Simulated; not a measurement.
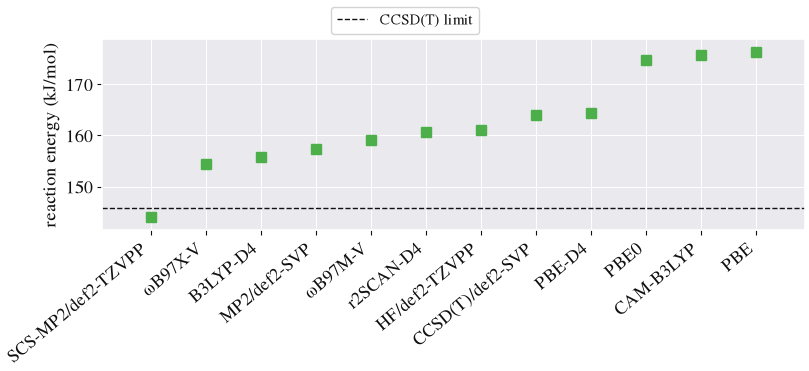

Electronic reaction energy of SnHCl₃ ([Cl][SnH]([Cl])[Cl]) + C₃H₁₀BN (BN(C)CC) → C₃H₈Cl₃NSn (CC[N](C)[Sn]([Cl])([Cl])[Cl]) + BH₃ (B) (SMILES in brackets) at several levels (functionals in def2-TZVPP unless a basis is named), isolated molecules at PBE0-D4 triple-zeta geometries, minima by their frequencies, no zero-point or thermal terms. The line is frozen-core CCSD(T) at the basis limit (MP2 extrapolated from triple and quadruple zeta, plus CCSD(T) less MP2 in a smaller set). No dispersion term is added to PBE0, CAM-B3LYP and PBE. The distance of SCS-MP2/def2-TZVPP, MP2/def2-SVP and CCSD(T)/def2-SVP to the limit includes basis error. Core potentials past Kr.

**Which level comes closest to the line (CCSD(T) limit), and which misses most?**

Closest SCS-MP2/def2-TZVPP (144.0 kJ/mol), against 145.8 kJ/mol; farthest PBE (176.2 kJ/mol).

**What range do the values span, the line included?**

From 144.0 kJ/mol (SCS-MP2/def2-TZVPP) to 176.2 kJ/mol (PBE).

Caveats: outer-core shells are correlated without core-valence functions, which makes the correlated values less sure; spin-orbit coupling is left out, and with Sn it can shift these values; one conformer of each flexible molecule.
